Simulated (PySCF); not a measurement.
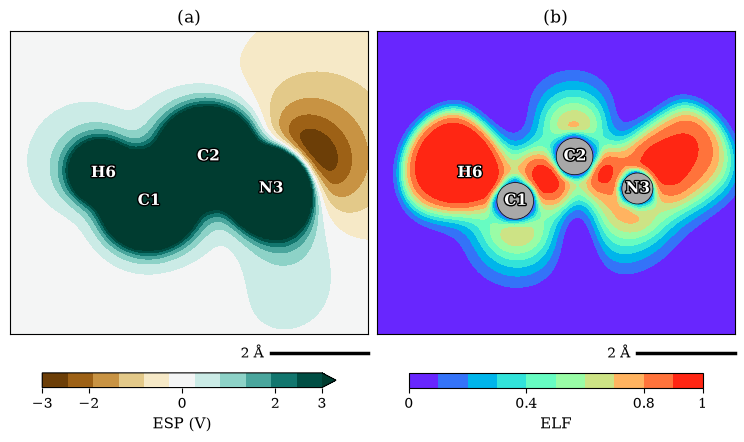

The picture shows: C2H7N (Ethylamine). (a) molecular electrostatic potential; (b) electron localisation function on the plane of atoms C1, C2 and N3. Grey discs cover the atomic cores in the ELF map.

Geometry: PBE0-D3(BJ)/def2-SVP.

Method: wB97X-D/pcSseg-2, SCF density, gas phase, non-relativistic in PySCF 2.14.0.

| atom | x (Å) | y (Å) | z (Å) |
| --- | --- | --- | --- |
| C | 1.0344 | -0.2354 | -0.1561 |
| C | -0.2383 | 0.6007 | -0.0930 |
| N | -1.4408 | -0.1000 | 0.3118 |
| H | 1.2697 | -0.6735 | 0.8283 |
| H | 0.9270 | -1.0672 | -0.8722 |
| H | 1.9034 | 0.3655 | -0.4702 |
| H | -0.4247 | 1.0597 | -1.0795 |
| H | -0.0862 | 1.4481 | 0.5979 |
| H | -1.6249 | -0.8763 | -0.3220 |
| H | -1.3108 | -0.5170 | 1.2325 |

> What do the fields say about this system?

- The section cuts through C, N and H sites.
- C–N (1.45 Å): the ELF peaks at about 0.95 between the atoms: a shared electron pair.
- C–C (1.52 Å): the ELF peaks at about 0.95 between the atoms (localised, covalent bonding).
- C–H (1.10 Å): the ELF climbs to about 1 towards the hydrogen, as it does in any bond to H (an ordinary covalent bond to hydrogen).
- The ELF also peaks beside N3, away from the bonds: lone-pair regions.
- Outside the dense part of the molecule the potential is most negative (−2.9 V) near N3.

The wB97X-D/pcSseg-2 NMR shielding run behind this (10 atoms in its input) needed 18 s of wall time on one thread of Arm Neoverse V1, with a peak memory of 0.97 GiB. The host was shared, so the time is rough.
